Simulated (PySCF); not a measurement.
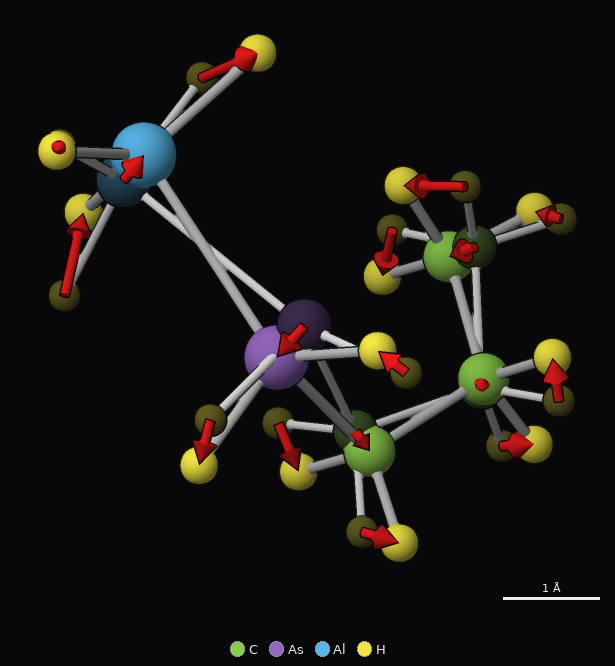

This is a relaxation of C3H12AlAs. The starting structure is drawn faded, the final one solid; red arrows show the displacements, at their true length. The two geometries are superimposed by the best rigid fit.

Style: ball-and-stick. Shown at a tilt.

The start comes from GFN2-xTB.

The calculation used PBE0-D3(BJ)/def2-SVP geometry optimisation, gas phase (PySCF 2.14.0, density-fitted response routines). 

Q: Describe the change and its energy.

A: The energy falls by 37.7 kJ/mol in 15 geometry steps. Largest force component: 0.7 eV/Å at the start, 0.013 eV/Å at the end. The forces were under the threshold at step 10 (counted from 0), but the run went on from there. The atom that moves furthest after the best rigid fit is an H atom (1.04 Å). Largest moves by element: H 1.04 Å, As 0.45 Å, C 0.38 Å, Al 0.37 Å. Some distances before and after: Al–H 1.568 → 1.602 Å, Al–As 2.579 → 2.599 Å, As–H 1.492 → 1.511 Å, As–C 1.977 → 1.961 Å. Bond angles that change, for instance: Al–As–H 157.0° → 119.5°, Al–As–H 91.8° → 114.2°, C–As–Al 105.5° → 121.1°. The run took roughly 2.9 core-minutes on a shared host.
